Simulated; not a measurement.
# Simulated STM of Co(0001)-(2x1)-As, fcc site, part 3 of 3

What would an STM show on Co(0001)-(2x1)-As, fcc site at several biases?

Plane-wave DFT, LDA, built-in PAW (the session's first sound run).

So far, work function, upper face (eV): step 2 (relaxation) 4.86; step 3 (images and spectra) 4.87.

## Step 4: Varying the input

Level of this step: plane-wave DFT, LDA, built-in PAW; Tersoff-Hamann images.

A run with a changed input: it repeats the earlier run that gave the images with kpoints.mp_grid.grid from [18, 30, 1] to [4, 7, 1]; its output block differs too.

input.yaml reads:

```yaml
crystal:
  lattice:
    - [5.02, 0.0, 0.0]
    - [1.255, 2.1737237635, 0.0]
    - [0.0, 0.0, 25.1421596211]
  atoms:
    - { symbol: Co, position: [0.33333333, 0.66666667, 0.3380775609], spin: 1.7 }
    - { symbol: Co, position: [0.83333333, 0.66666667, 0.3380775609], spin: 1.7 }
    - { symbol: Co, position: [0.0, 0.0, 0.4190415684], spin: 1.7 }
    - { symbol: Co, position: [0.5, 0.0, 0.4190415684], spin: 1.7 }
    - { symbol: Co, position: [0.3340500076, 0.6661983875, 0.496218401], spin: 1.7 }
    - { symbol: Co, position: [0.8333878383, 0.6667731855, 0.4942974747], spin: 1.7 }
    - { symbol: Co, position: [-0.0109106336, 0.0110222041, 0.5703907933], spin: 1.7 }
    - { symbol: Co, position: [0.5037678213, -0.0035689449, 0.571395827], spin: 1.7 }
    - { symbol: As, position: [0.1715351163, 0.328490628, 0.642600035] }
magnetization:
  spin_polarized: true
kpoints:
  mp_grid: { grid: [4, 7, 1] }
hamiltonian:
  xc: lda
scf:
  occupations: { method: fermi_dirac, width: 0.05 }
  convergence: { dr2_threshold: 1.0e-09 }
  n_extra_bands: 20
efield:
  axis: 3
  dipole_correction: true
  ramp_position: 0.97
  ramp_width: 0.06
output:
  band_densities: [{ e_range: [-0.4, 0] }, { e_range: [0, 0.4] }]
  write_potential: true
  write_density: true
  volumetric_format: npy
```

Command:

```console
$ dft run input.yaml --threads 4 --pin off --max-ram 12288MiB --backend cpu --events-out ev --progress --plain --runs-dir out
```

Numbers of over 12 decimals in the logs are rounded to 6 here.

The log of the run:

```text
[...]
Crystal: 9 atoms, lattice volume = 274.354 Å³
Basis set: ecut = 420 eV, 5391 PW (Γ)
Bands: 96, of which v1, the nominal top of the filled ones, is band 76 counted from 1 (75 counted from 0)
Symmetry: 1 space group operations
k-points: 15 of 28 (time reversal used)
[...]
Starting moments: Σ|m| = 13.6 μB on 8 of 9 sites
[...]
SCF iter   1: F=—  HF=-45269.103444 eV  |F-HF|=—  |Δ(HF+E_count)|=         —  Δρ=4.86e-2 (↑2.85e-2 ↓4.86e-2)  dr2=2.05e1  dr2_m=1.48e0  M=12.808 μB ∫|m|=13.285 μB  β_m=1.00  ethr=3.10e-3  p=0.000 e·Å  D=1.48e-6 V/Å  ΔV_dip=-0.00 eV  dr2_dipole=1.15e0  V_vac-E_F(+/−)=7.63/7.63 eV  ⟨swp⟩=10.3  Hψ=14693  notcnv=0  defer=66
[...]
SCF iter  19: F=-45272.803399 eV  HF=-45272.803399 eV  |F-HF|=2.98e-10  |Δ(HF+E_count)|=   6.77e-9  Δρ=9.84e-8 (↑3.04e-8 ↓9.84e-8)  dr2=6.04e-11  dr2_m=4.28e-12  M=11.814 μB ∫|m|=12.743 μB  ethr=1.00e-12  p=0.029 e·Å  D=1.93e-2 V/Å  ΔV_dip=-0.49 eV  dr2_dipole=4.66e-12  V_vac-E_F(+/−)=4.84/5.32 eV  ⟨swp⟩=2.1  Hψ=6674  notcnv=0
SCF 1 converged in 19 iterations: F = -45272.803399 eV  dr2 = 6.04e-11
[...]
SCF converged after 19 iterations
Magnetization: 11.8136 μB (81.4068 up, 69.5932 down)
Absolute magnetization: 12.7458 μB (∫|ρ↑−ρ↓|, with the PAW one-centre terms)
[...]
Per-site moments (μB) at R_I (Å): [(1.760974, 1.030734), (1.757388, 1.030734), (1.651361, 0.982989), (1.658867, 0.983166), (1.606777, 0.984112), (1.499628, 0.982989), (1.027900, 0.967366), (1.232784, 0.948849), (-0.041076, 0.948849)]
Free energy (F): -45272.803399 eV
[...]
Internal energy: -45272.715056 eV  (E = F + TS)
E sigma→0 (E₀):  -45272.759227 eV
Entropy (-TS):   -0.088344 eV (-9.816 meV/atom)
Fermi energy:    3.509124 eV
Dipole field:    D = 0.019296 V/Å  (p = 0.029256 e·Å, saw-weighted, corrected)
Work function:   Φ+ = 4.8382 eV   Φ− = 5.3233 eV
[...]
--- Band table (eV; the first three rows and the last of 30) ---
  k-point 0 ↑: bands = [... 72 lower, 2.5451, 2.6338, 2.6601, 2.8415, 2.8592, 2.8637, 2.9286, 3.0187, ... 16 higher]
  k-point 1 ↑: bands = [... 72 lower, 2.1934, 2.3035, 2.4681, 2.6393, 2.6741, 2.7892, 2.8659, 2.9192, ... 16 higher]
  k-point 2 ↑: bands = [... 72 lower, 2.3086, 2.3437, 2.4545, 2.6457, 2.7301, 2.8335, 2.9900, 3.0171, ... 16 higher]
  k-point 14 ↓: bands = [... 72 lower, 4.1408, 4.2425, 4.3002, 4.4235, 4.5100, 4.5773, 4.6497, 4.9794, ... 16 higher]
--- Band densities, each state counted as filled ---
  window                                       electrons  max residual (eV)  cut levels
  e_range: [-0.4, 0]                 1.071429 + 2.750000             2.5e-6           0
  e_range: [0, 0.4]                  1.000000 + 2.892857             1.2e-5           0
```

The job ended after 76 s (4 threads of Arm Neoverse V1, shared host; peak memory 1.4 GiB; 4.9 min of CPU time).

```tsv
quantity	this run	earlier run	difference
work function, upper face (eV)	4.838	4.872	-0.034
work function, lower face (eV)	5.323	5.346	-0.023
dipole along the normal (e·Å)	0.02926	0.02858	6.7e-4
total moment (μB)	11.81	11.93	-0.12
decay constant at -0.4 V (Å⁻¹)	1.294	1.276	0.018
corrugation at -0.4 V, setpoint from 3 Å (Å)	0.7376	0.6180	0.12
corrugation at -0.4 V, setpoint from 3 Å, polarised tip (Å)	0.6950	0.5430	0.15
decay constant at +0.4 V (Å⁻¹)	1.177	1.220	-0.043
corrugation at +0.4 V, setpoint from 3 Å (Å)	0.3767	0.4568	-0.080
```

What moves beyond 0.01 in its unit (for the dipole 0.5 % and 5e-5 e·Å, for corrugations under 0.1 Å a tenth of their size): corrugation at -0.4 V, setpoint from 3 Å, polarised tip (+0.152 Å), corrugation at -0.4 V, setpoint from 3 Å (+0.12 Å), corrugation at +0.4 V, setpoint from 3 Å (-0.0801 Å), total moment (-0.119 μB) and dipole along the normal (+0.000673 e·Å), among others.

The change shows in the results, which are not taken further.

## Step 5: The same run with other settings: scf.algorithm = "density_mixing"

Another changed input: it repeats the earlier run that gave the images with scf.algorithm to density_mixing; its output block differs too.

Edit input.yaml of step 4 so:

```diff
@@ -18,3 +18,3 @@
 kpoints:
-  mp_grid: { grid: [4, 7, 1] }
+  mp_grid: { grid: [18, 30, 1] }
 hamiltonian:
@@ -25,2 +25,3 @@
   n_extra_bands: 20
+  algorithm: density_mixing
 efield:
```

The log of the run:

```text
[...]
Crystal: 9 atoms, lattice volume = 274.354 Å³
Basis set: ecut = 420 eV, 5391 PW (Γ)
Bands: 96, of which v1, the nominal top of the filled ones, is band 76 counted from 1 (75 counted from 0)
Symmetry: 1 space group operations
k-points: 272 of 540 (time reversal used)
[...]
Starting moments: Σ|m| = 13.6 μB on 8 of 9 sites
[...]
SCF iter   1: F=—  HF=-45269.119545 eV  |F-HF|=—  |Δ(HF+E_count)|=         —  Δρ=4.69e-2 (↑3.03e-2 ↓4.69e-2)  dr2=2.02e1  dr2_m=1.38e0  M=12.591 μB ∫|m|=13.059 μB  β_m=1.00  ethr=3.10e-3  p=0.000 e·Å  D=1.48e-6 V/Å  ΔV_dip=-0.00 eV  dr2_dipole=1.09e0  V_vac-E_F(+/−)=7.62/7.62 eV  ⟨swp⟩=10.6  Hψ=272117  notcnv=0  defer=1041
[...]
SCF iter  18: F=-45272.866109 eV  HF=-45272.866109 eV  |F-HF|=3.49e-10  |Δ(HF+E_count)|=   1.68e-8  Δρ=6.33e-8 (↑2.92e-8 ↓6.33e-8)  dr2=3.26e-11  dr2_m=1.56e-12  M=11.933 μB ∫|m|=12.869 μB  ethr=1.00e-12  p=0.029 e·Å  D=1.89e-2 V/Å  ΔV_dip=-0.47 eV  dr2_dipole=3.02e-12  V_vac-E_F(+/−)=4.87/5.35 eV  ⟨swp⟩=2.4  Hψ=125609  notcnv=0
SCF 1 converged in 18 iterations: F = -45272.866109 eV  dr2 = 3.26e-11
[...]
SCF converged after 18 iterations
Magnetization: 11.9329 μB (81.4664 up, 69.5336 down)
Absolute magnetization: 12.8727 μB (∫|ρ↑−ρ↓|, with the PAW one-centre terms)
[...]
Per-site moments (μB) at R_I (Å): [(1.772620, 1.030734), (1.766482, 1.030734), (1.646760, 0.982989), (1.656470, 0.983166), (1.603268, 0.984112), (1.510411, 0.982989), (1.088180, 0.967366), (1.271132, 0.948849), (-0.030591, 0.948849)]
Free energy (F): -45272.866109 eV
[...]
Internal energy: -45272.783768 eV  (E = F + TS)
E sigma→0 (E₀):  -45272.824938 eV
Entropy (-TS):   -0.082341 eV (-9.149 meV/atom)
Fermi energy:    3.490363 eV
Dipole field:    D = 0.018852 V/Å  (p = 0.028583 e·Å, saw-weighted, corrected)
Work function:   Φ+ = 4.8722 eV   Φ− = 5.3461 eV
[...]
--- Band table (eV; the first three rows and the last of 544) ---
  k-point 0 ↑: bands = [... 72 lower, 2.5247, 2.6133, 2.6336, 2.8139, 2.8359, 2.8465, 2.9037, 2.9996, ... 16 higher]
  k-point 1 ↑: bands = [... 72 lower, 2.4505, 2.5989, 2.6339, 2.8034, 2.8292, 2.8578, 2.8799, 2.9247, ... 16 higher]
  k-point 2 ↑: bands = [... 72 lower, 2.3752, 2.5126, 2.6110, 2.6703, 2.7436, 2.8409, 2.8540, 2.9571, ... 16 higher]
  k-point 271 ↓: bands = [... 72 lower, 4.0632, 4.2979, 4.3209, 4.4339, 4.5687, 4.6836, 4.7128, 5.5083, ... 16 higher]
--- Band densities, each state counted as filled ---
  window                                       electrons  max residual (eV)  cut levels
  e_range: [-0.4, 0]                 1.122222 + 2.900000             3.8e-6           0
  e_range: [0, 0.4]                  0.727778 + 2.781481             9.4e-6           0
```

The job ended after 22 min (4 threads; peak memory 11 GiB).

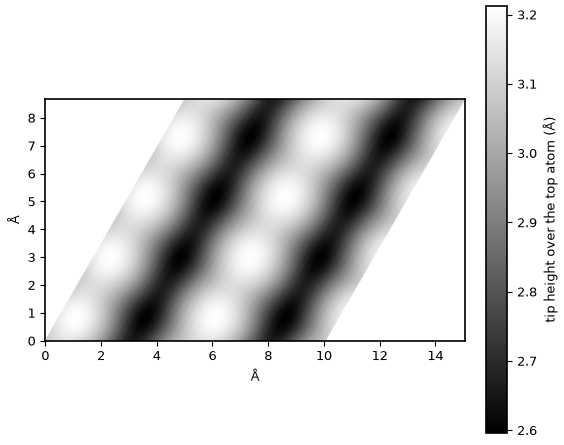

Tip height over the top atom over a1 and a2. Constant current at the density 4.706e-05 e/Å^3, sample bias -0.4 V. The cell is repeated, with its origin at the lower left corner.

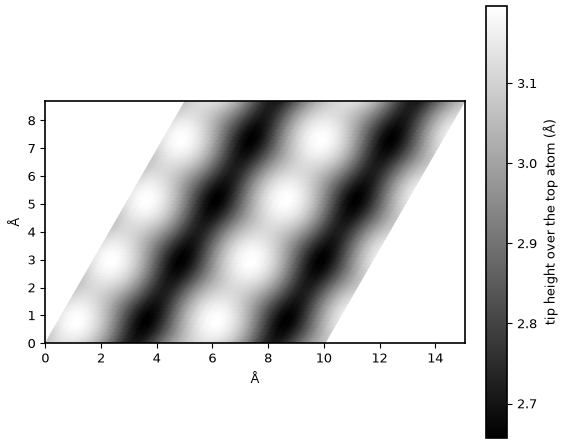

Tip height over the top atom over a1 and a2. Constant current at the density 4.613e-05 e/Å^3, sample bias -0.4 V, tip polarisation 0.4 along the up spin. The cell is repeated, with its origin at the lower left corner.

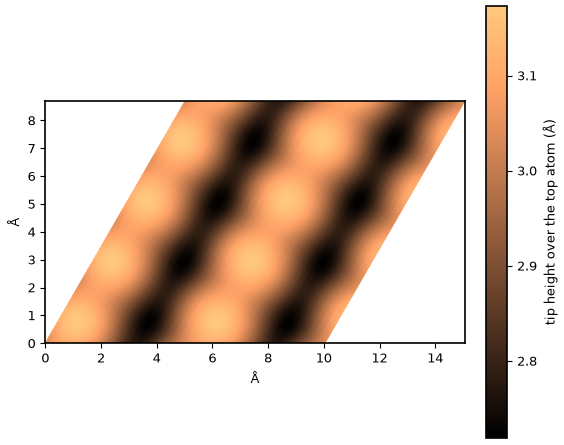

Tip height over the top atom over a1 and a2. Constant current at the density 3.578e-05 e/Å^3, sample bias +0.4 V. The cell is repeated, with its origin at the lower left corner.

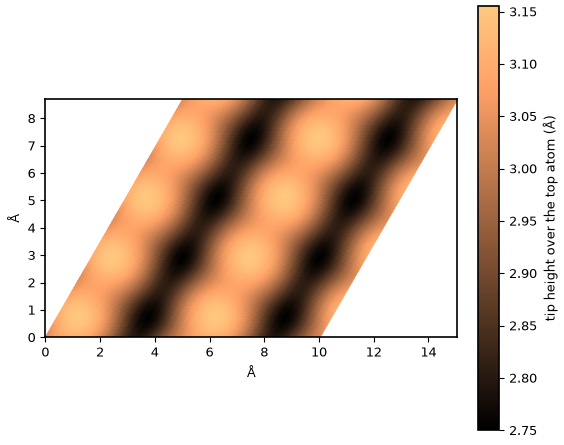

Tip height over the top atom over a1 and a2. Constant current at the density 4.281e-05 e/Å^3, sample bias +0.4 V, tip polarisation 0.4 along the up spin. The cell is repeated, with its origin at the lower left corner.

```tsv
quantity	this run	earlier run	difference
work function, upper face (eV)	4.872	4.872	-1.4e-11
work function, lower face (eV)	5.346	5.346	1.1e-11
dipole along the normal (e·Å)	0.02858	0.02858	1.5e-12
total moment (μB)	11.93	11.93	1.4e-14
decay constant at -0.4 V (Å⁻¹)	1.276	1.276	1.4e-10
corrugation at -0.4 V, setpoint from 3 Å (Å)	0.6180	0.6180	-1.5e-11
corrugation at -0.4 V, setpoint from 3 Å, polarised tip (Å)	0.5430	0.5430	-2.0e-11
decay constant at +0.4 V (Å⁻¹)	1.220	1.220	-1.6e-10
corrugation at +0.4 V, setpoint from 3 Å (Å)	0.4568	0.4568	-4.1e-11
```

Nothing in the table moves by 0.01 in its unit (for the dipole 0.5 % and 5e-5 e·Å).

## Step 6: Summary of results

| Item | Value |
| --- | --- |
| work function | 4.87 eV |
| filled states, sample bias -0.05 V, setpoint the mean density at 3 Å | corrugation 0.58 Å, highest over As |
| filled states, sample bias -0.05 V, setpoint the mean density at 4.5 Å | corrugation 0.24 Å, highest over As |
| filled states, sample bias -0.4 V, setpoint the mean density at 3 Å | corrugation 0.62 Å, highest over As |
| filled states, sample bias -0.4 V, setpoint the mean density at 4.5 Å | corrugation 0.27 Å, highest over As |
| filled states, sample bias -1.2 V, setpoint the mean density at 3 Å | corrugation 0.63 Å, highest over As |
| filled states, sample bias -1.2 V, setpoint the mean density at 4.5 Å | corrugation 0.28 Å, highest over As |
| empty states, sample bias +0.05 V, setpoint the mean density at 3 Å | corrugation 0.55 Å, highest over As |
| empty states, sample bias +0.05 V, setpoint the mean density at 4.5 Å | corrugation 0.22 Å, highest over As |
| empty states, sample bias +0.4 V, setpoint the mean density at 3 Å | corrugation 0.46 Å, highest over As |
| empty states, sample bias +0.4 V, setpoint the mean density at 4.5 Å | corrugation 0.18 Å, highest over As |
| empty states, sample bias +1.2 V, setpoint the mean density at 3 Å | corrugation 0.42 Å, highest over As |
| empty states, sample bias +1.2 V, setpoint the mean density at 4.5 Å | corrugation 0.17 Å, highest over As |

The bright spots lie over As in the filled states and over As in the empty states, with corrugations from 0.17 to 0.63 Å. Between 3 and 5 Å the density falls as exp(−2κz) with κ from 1.17 to 1.30 Å⁻¹, so the current drops by a factor of 10 to 14 per ångström. A spin-polarised tip changes the corrugation; over all biases run the largest change is from 0.58 to 0.48 Å. Windows of 0.1 eV or less hold few states of the mesh, so their images are sensitive to sampling. The Tersoff-Hamann model takes an s-wave tip and leaves out forces between tip and sample. The in-plane cell was held at the value typed in, not relaxed. The magnetic order is the one reached from the typed start; other orders were not compared. Spin-orbit coupling is left out.

[Logs are printed without paths, hosts, clocks, repeated set-up lines and the standing remarks that a program may print on its own settings, such as how far it seeks lower states.]

[Hosts, paths, dates, database ids (printed as entryN), source tags and the programs' standing remarks are cut or masked in the printed files.]
